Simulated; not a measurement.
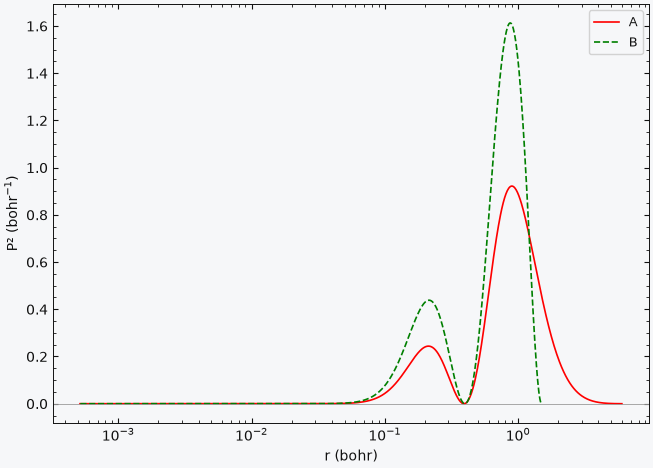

Bk²⁺ (Z = 97, 95 electrons) in [Rn] 5f9 (high spin) was computed in two surroundings: the hard spherical wall at 1.5 bohr; the hard spherical wall at 6 bohr. Theory: scalar-relativistic Kohn-Sham, PBE, spin-polarised, spherical densities, finite nucleus (computed with the in-house radial solver).

The plot shows P² of the 5f down orbital in both runs (large components where relativistic).

Question: Assign A and B.

Answer: A is the hard spherical wall at 6 bohr (⟨r⟩ = 1.25 bohr, eigenvalue −15.9 eV); B is the hard spherical wall at 1.5 bohr (⟨r⟩ = 0.855 bohr, eigenvalue 118.2 eV). The tighter surroundings squeeze the orbital.

Timing: of two timed runs behind this, the shorter needed 0.27 s of wall time and the longer 0.34 s, on one thread (processor not recorded).
